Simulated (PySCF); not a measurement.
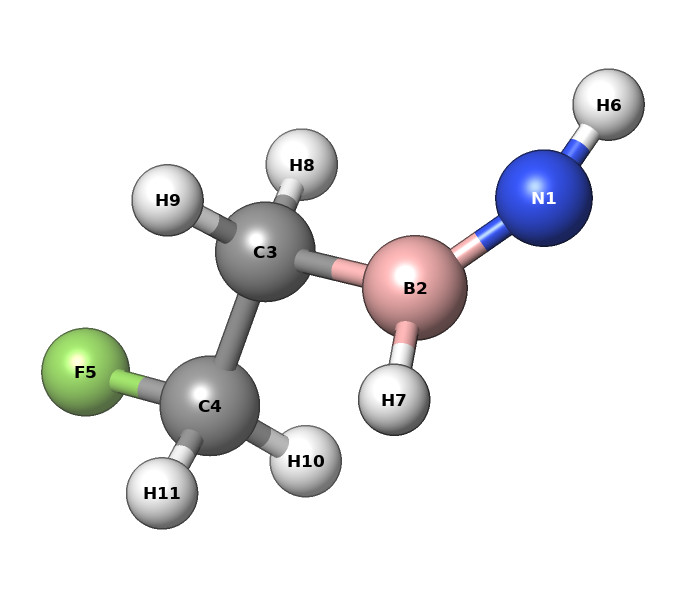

The species is neutral and a spin doublet. The computed structure is the end point of a GFN2-xTB optimisation. No frequency run is at hand to confirm it as a minimum. Level of theory: UKS B3LYP, pcH-1 on B C F H N, non-relativistic (PySCF 2.14.0). Fermi-contact and spin-dipolar terms alone, no spin-orbit part.

> Which nucleus has the largest dipolar (anisotropic) hyperfine coupling?

14N at N1: principal values −38.8, −33.4, 72.2 MHz.

List the isotropic and dipolar parts for the nuclei with the largest dipolar parts, one of each equivalent set.

```
atom  isotope  a_iso (MHz)  dipolar part (MHz)
  N1      14N         56.4  −38.8, −33.4, 72.2
  H6       1H        −14.2  −45.4, −10.6, 55.9
  F5      19F         35.0  −27.3, −25.3, 52.6
  C3      13C         94.8  −17.1, −16.4, 33.5
  B2      11B        −44.2   −12.5, −1.2, 13.7
  H8       1H        −12.7    −9.3, −1.2, 10.5
  H7       1H        205.5     −5.8, −3.9, 9.7
  H9       1H         −2.7     −7.8, −1.5, 9.4
```

The geometry is semi-empirical. Around B such bond lengths and angles can be off by a tenth of an ångström or more and by several degrees, and values that hang on the shape move with them.

Time and hardware: the PySCF run behind this (11 atoms in its input) needed 19 s of wall time on one thread of Arm Neoverse V2, with a peak memory of 0.69 GiB. The host was shared with other jobs, which can slow a run.
